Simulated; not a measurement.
# Layer-resolved density of states of 2H-VSSe monolayer

The density of states of 2H-VSSe monolayer, projected onto the atoms of each layer (PBE-D3(BJ), 18 × 18 k-points in the plane). Symbols along the top name the layers, the dashed line is the Fermi level. The brightest or darkest 1 % of values share one colour.

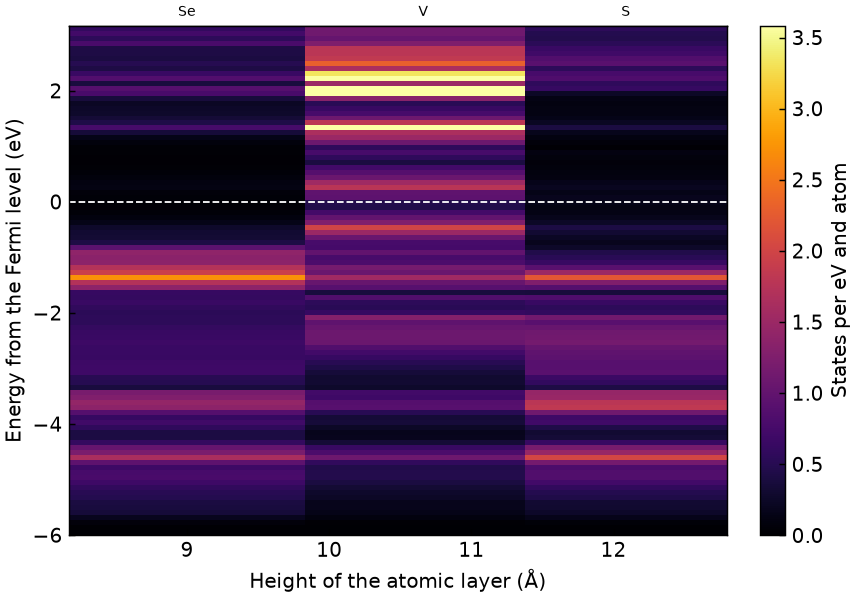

Within 1 eV of the Fermi level the V layer at 10.7 Å has the most states, 0.96 per eV and atom, and the S layer at 12.1 Å the fewest, 0.18. Only some of the empty bands were computed, so the map stops below the last of them and may lack states near its top. Whether such a sheet can be made isn't tested here.

The run (SCF, bands and DOS, PBE-D3(BJ), spin-polarised, VSeS, 3 atoms, k-mesh 18×18×1, cutoff 420 eV) took 33 s on 2 threads of AMD EPYC 7B13 (Zen 3), shared host.
